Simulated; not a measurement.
# C2H5O2···F: what the fields show

```yaml
atoms:
  - { symbol: H, position_ang: [-1.6616, -0.5992, -0.5941] }
  - { symbol: O, position_ang: [-0.9164, -0.8338, 0.2130] }
  - { symbol: C, position_ang: [0.0112, 0.0127, 0.0331] }
  - { symbol: C, position_ang: [1.2059, -0.0202, 0.9105] }
  - { symbol: O, position_ang: [-0.0506, 0.8735, -0.8970] }
  - { symbol: H, position_ang: [-1.0263, 0.6538, -1.4092] }
  - { symbol: F, position_ang: [-2.1009, 0.0344, -1.5820] }
  - { symbol: H, position_ang: [1.6031, 0.9844, 1.0432] }
  - { symbol: H, position_ang: [1.9718, -0.6246, 0.4168] }
  - { symbol: H, position_ang: [0.9639, -0.4811, 1.8655] }
```

A transition-state structure; geometry: PBE0-D4/def2-TZVP.

Method: RKS PBE0-D4/def2-TZVPP.

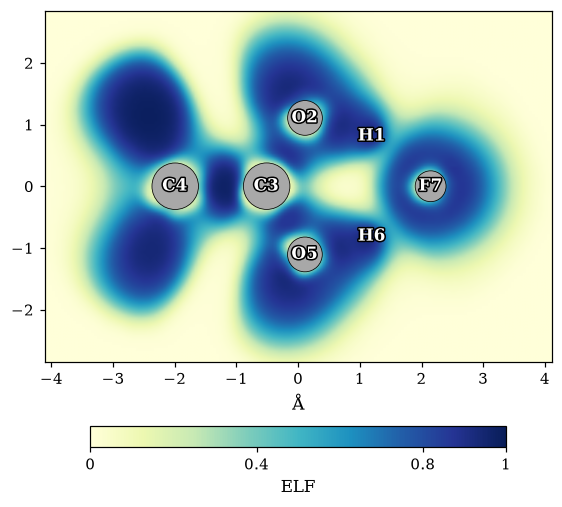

Figure 1. Electron localisation function on the plane of atoms O2, C3 and C4. Grey discs cover the atomic cores.

Question: What does the map show?

Answer: Atoms in the plane: H, O, C and F.
F7···H6 (1.25 Å): the ELF peaks at about 0.85 between the atoms.
C–O (1.27 Å): the ELF peaks at about 0.90 between the atoms, as expected for a short, strongly polar bond.
C–C (1.48 Å): the ELF peaks at about 0.95 between the atoms (a shared electron pair).
O–H (1.12 Å): the ELF peaks at about 0.90 between the atoms.
The ELF also peaks beside O5 and O2, away from the bonds: lone-pair regions.

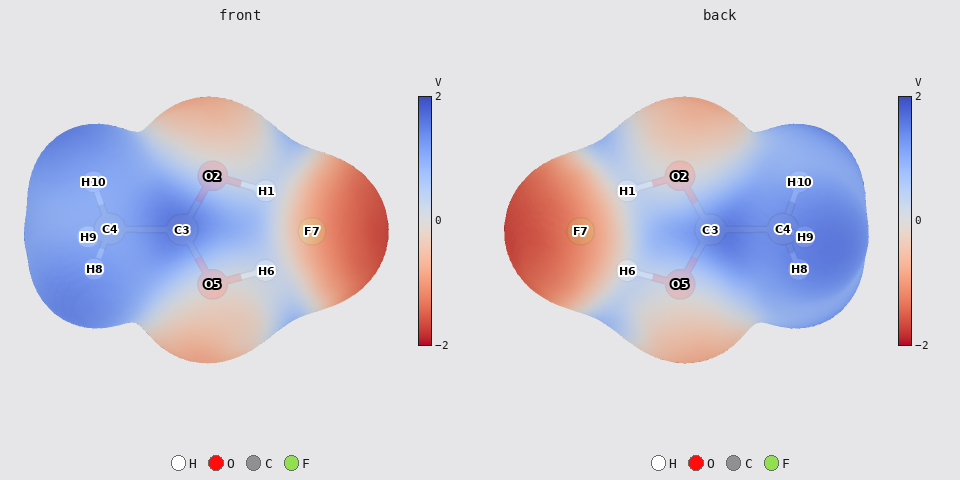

Figure 2. The molecular electrostatic potential painted on the density surface at 0.002 e/bohr³, seen from the front and from behind; red is negative and blue positive.

Question: Describe the electrostatic potential map.

Answer: The most negative region (about −1.7 V) lies over F7, the most positive (about +1.6 V) over C3 and H9.

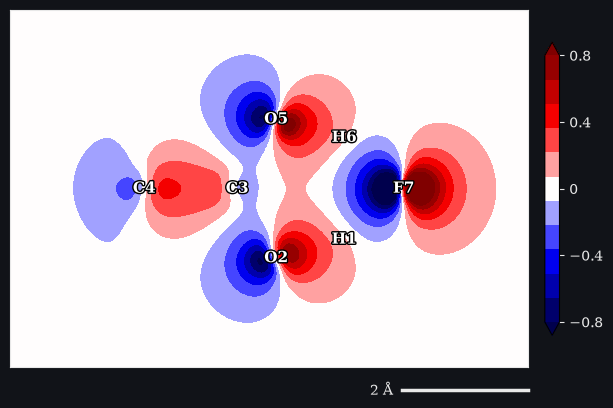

Figure 3. One frontier orbital on the plane of atoms C3, O5 and H6 (values in Å⁻³ᐟ²; the overall sign is arbitrary).

Question: Which orbital is it: HOMO or LUMO?

Answer: The HOMO, at −9.64 eV. Its weight (Hirshfeld) is mainly on F7 (about 50 %), O5 (about 15 %), O2 (about 15 %) and C4 (about 5 %); largely a combination of lone pairs on F7, O5 and O2.

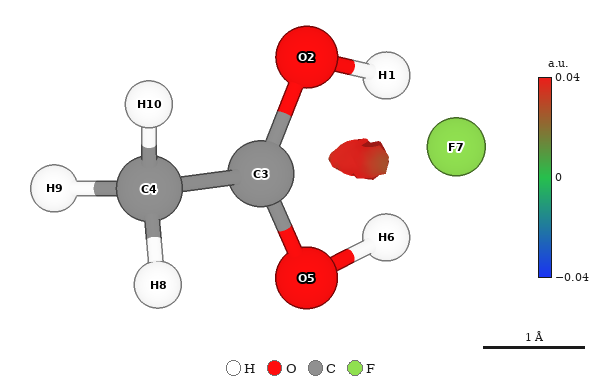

Figure 4. Non-covalent interaction (NCI) plot: the surface where the reduced density gradient is 0.5, for densities under 0.05 a.u., coloured by sign(λ₂)ρ; seen at an oblique angle.

Question: Identify the weak interactions.

Answer: Near H6, H1 and F7: mostly steric crowding (olive to red).

Run time: the PBE0-D4/def2-TZVPP run behind this (10 atoms in its input) took 2 s on 4 threads of Arm Neoverse V1. Command: `dft run in.yaml --threads 4 --pin off --events-out ev --progress --plain --max-ram 9574MiB`. The host was shared, and the program was a development build.
